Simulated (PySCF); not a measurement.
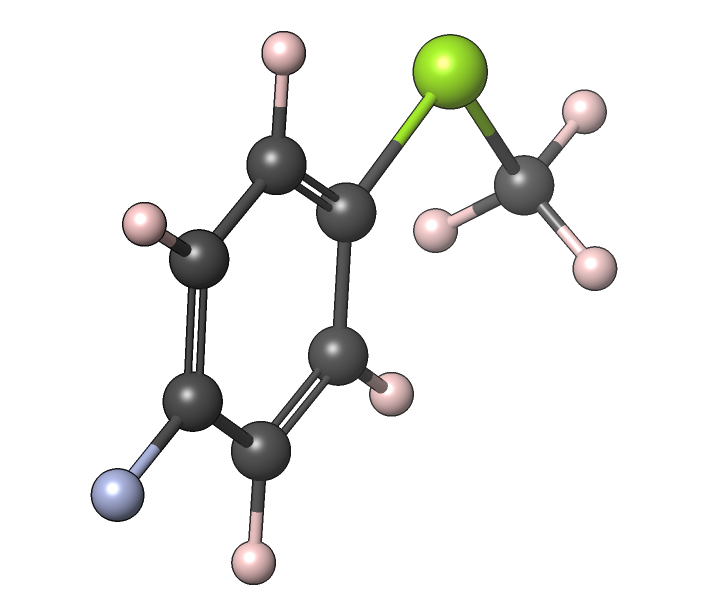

The picture shows a molecular structure as a ball-and-stick model. Multiple sticks mark multiple bonds (one Kekulé form). Colours: carbon dark grey, selenium green, fluorine light blue, hydrogen pink.

Computed geometry: GFN2-xTB optimisation. No frequency run is at hand to confirm it as a minimum.

> Give the formula.

C7H7FSe, 16 atoms: 7 carbon, 7 hydrogen, 1 fluorine and 1 selenium.

> Write the SMILES.

C[Se]c1ccc(F)cc1

> Name functional groups in it.

Among them: C–F bond.

More results for the same structure follow; atom numbers are the same in all pictures, views and colours differ.

Ring current

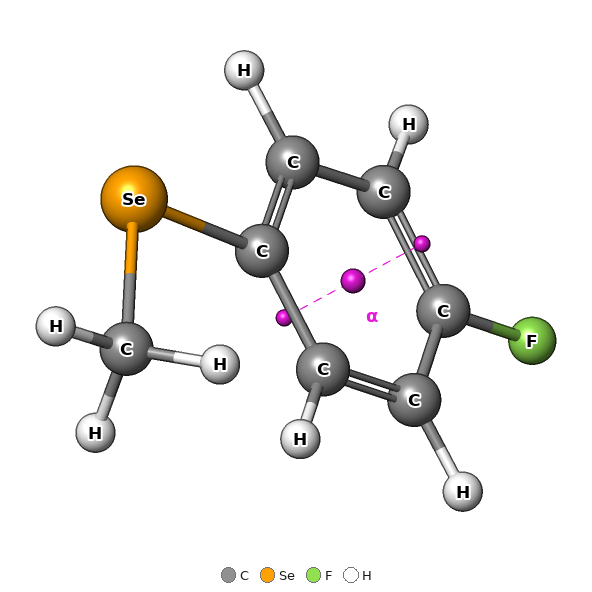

The small points mark where nucleus-independent chemical shifts (NICS) were computed: at the centre of each lettered ring and 1 Å above and below it. No frequency run is at hand to confirm it as a minimum. Level of theory: GIAO PBE0/pcSseg-1 NMR shielding, non-relativistic, gas phase (PySCF 2.14.0).

Give NICS(0), NICS(1) and the out-of-plane component NICS(1)zz for each ring (means of the two sides).

```
ring  members  NICS(0)  NICS(1)  NICS(1)zz
   α       C6     −9.4    −10.7      −25.6
```

Values in ppm.

> What do the values say about the ring currents?

Ring α: diatropic, as in an aromatic ring. NICS is one index among several.

Charges

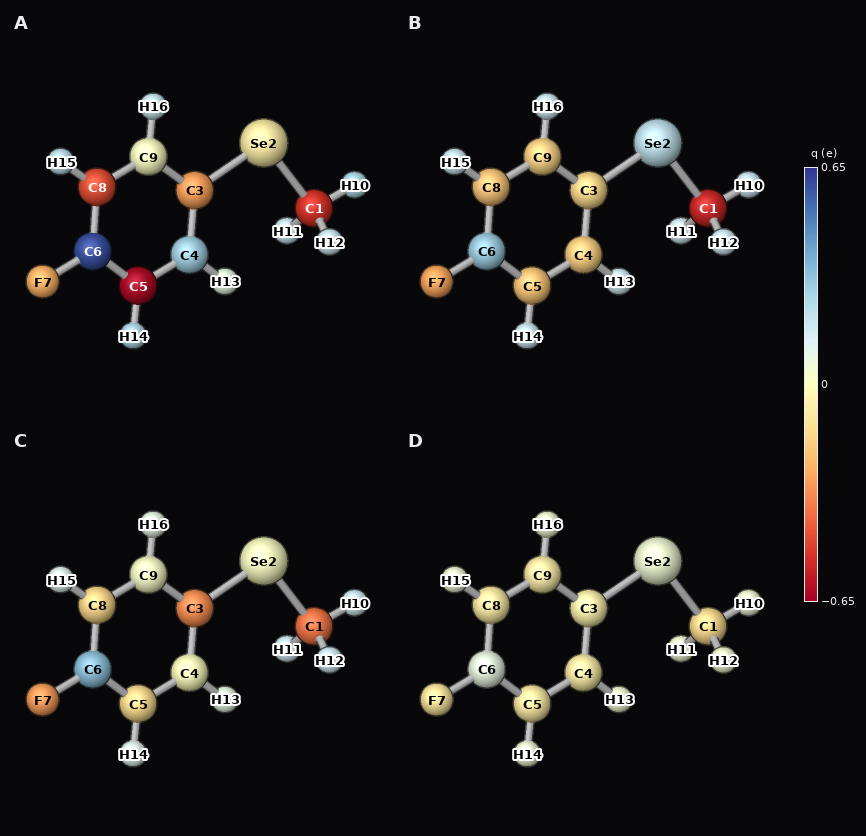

Atomic charges of one calculation by 4 schemes, on one colour scale. No frequency run is at hand to confirm it as a minimum. Method: PBE0/pcSseg-1 (PySCF 2.14.0).

> The schemes are ESP-fitted, Hirshfeld, IAO, Mulliken. Which panel shows which?

A ESP-fitted, B IAO, C Mulliken, D Hirshfeld.

List the charges (e), one line for each set of equivalent atoms. Atoms whose distances differ by more than 0.02 Å in this geometry are listed apart.

| atom | ESP-fitted | IAO | Mulliken | Hirshfeld |
| --- | --- | --- | --- | --- |
| C1 | −0.51 | −0.54 | −0.37 | −0.13 |
| Se2 | −0.06 | 0.20 | 0.02 | 0.05 |
| C3 | −0.28 | −0.14 | −0.32 | −0.04 |
| C4 | 0.27 | −0.16 | 0.00 | −0.06 |
| C5 | −0.62 | −0.19 | −0.13 | −0.06 |
| C6 | 0.59 | 0.28 | 0.32 | 0.08 |
| F7 | −0.24 | −0.27 | −0.29 | −0.09 |
| C8 | −0.45 | −0.18 | −0.14 | −0.06 |
| C9 | 0.01 | −0.15 | 0.02 | −0.06 |
| H10 | 0.24 | 0.17 | 0.16 | 0.06 |
| H11 | 0.17 | 0.16 | 0.16 | 0.05 |
| H12 | 0.17 | 0.16 | 0.16 | 0.05 |
| H13 | 0.09 | 0.15 | 0.09 | 0.05 |
| H14 | 0.24 | 0.17 | 0.11 | 0.06 |
| H15 | 0.21 | 0.17 | 0.11 | 0.06 |
| H16 | 0.18 | 0.16 | 0.09 | 0.05 |

NMR shielding

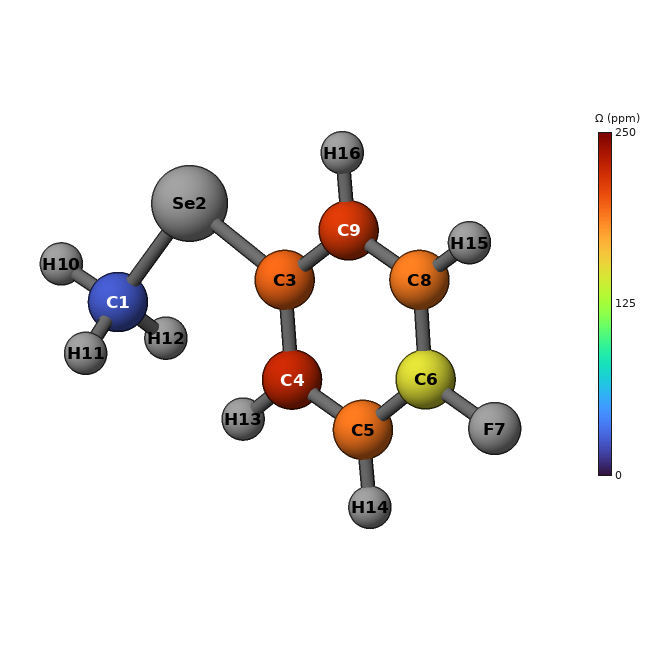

The C atoms are coloured by the span of their shielding tensor. No frequency run is at hand to confirm it as a minimum. Properties computed with GIAO PBE0/pcSseg-1 NMR shielding, non-relativistic, gas phase (PySCF 2.14.0). Principal shieldings σ11 ≤ σ22 ≤ σ33, span Ω = σ33 − σ11, skew κ = 3(σiso − σ22)/Ω.

Give the shielding tensors of the C atoms.

```tsv
atom	σ11	σ22	σ33	σiso	Ω	κ
C1	159.9	172.4	185.4	172.6	25.5	0.02
C3	−41.7	17.7	152.8	42.9	194.5	0.39
C4	−48.5	45.6	173.8	56.9	222.3	0.15
C5	−23.2	50.7	166.4	64.6	189.6	0.22
C6	−64.6	29.0	84.8	16.4	149.4	−0.25
C8	−20.9	50.3	166.9	65.4	187.9	0.24
C9	−49.5	46.0	164.2	53.6	213.6	0.11
```

Shieldings and span in ppm.

Electronic properties

No frequency run is at hand to confirm it as a minimum. Properties computed with PBE0/pcSseg-1, gas phase (PySCF 2.14.0).

What does the calculation give?

- dipole moment: 1.95 D
- HOMO energy (Kohn–Sham orbital): −5.98 eV
- LUMO energy (Kohn–Sham orbital): −0.62 eV
- HOMO–LUMO gap: 5.36 eV

Mulliken values depend strongly on the basis set and can even reverse the polarity of a bond. The geometry is semi-empirical. Around Se such bond lengths and angles can be off by a tenth of an ångström or more and by several degrees, and values that hang on the shape move with them.

Timing: the PBE0/pcSseg-1 NMR shielding run behind this (16 atoms in its input) took 33 s of wall time on one thread (processor not recorded).
